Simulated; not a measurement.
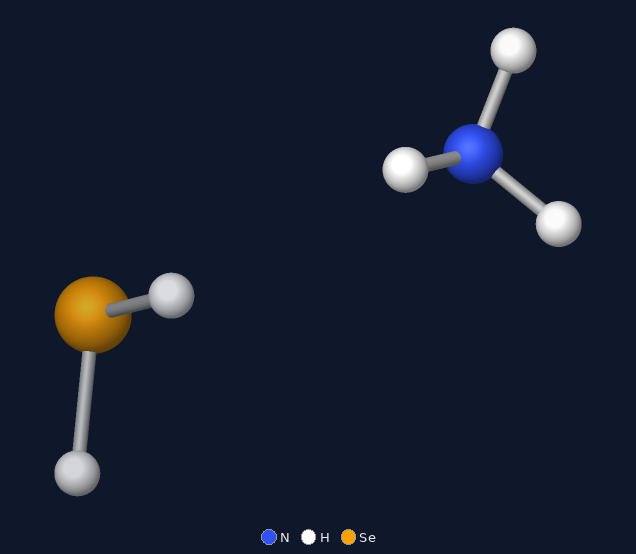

The picture comes from a calculation with the program.

Ball-and-stick drawing of a structure. Every bond is drawn as one stick, whatever its order.

Geometry: a pair of rigid molecules at a changed separation.

Describe the molecule.

The species is H₅NSe. SMILES: `N.[SeH2]`. Judged by distances it falls into 2 fragments: NH3, H2Se. It has no ring. Coordination: 1 N trigonal pyramidal; 1 Se bent.

Run time: the PBE-D4/def2-TZVPPD run behind this (7 atoms in its input) took 0.8 s of wall time on 2 threads (processor not recorded). The program was a development build.
